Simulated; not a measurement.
# Layer-resolved density of states of 2H-NbSSe under 2H-TaSSe

The density of states of 2H-NbSSe under 2H-TaSSe, projected onto the atoms of each layer (r²SCAN-D4, 18 × 18 k-points in the plane). Symbols along the top name the layers, the dashed line is the Fermi level. The brightest or darkest 1 % of values share one colour.

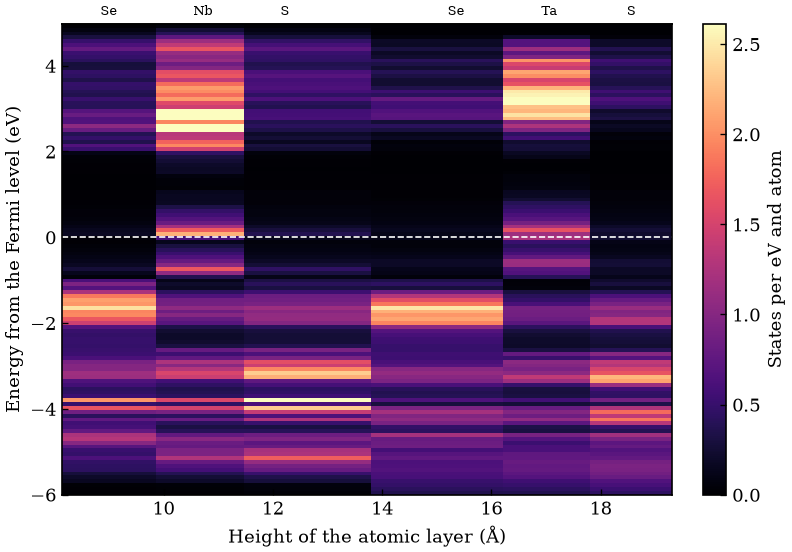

Within 1 eV of the Fermi level several layers, among them the Ta one at 17.1 Å, have the most states, 0.73 per eV and atom, and the Se layer at 9.0 Å the fewest, 0.08. Spin–orbit coupling is left out. Both sheets share one cell in the plane, so at least one of them is strained.

Values given without a source come from calculations.

Measured cost: 2 min on 4 threads of Intel Xeon Platinum 8488C (Sapphire Rapids), shared host (SCF, bands and DOS, r2SCAN-D4, spin-polarised, TaNbSe2S2, 6 atoms, k-mesh 18×18×1, cutoff 500 eV).
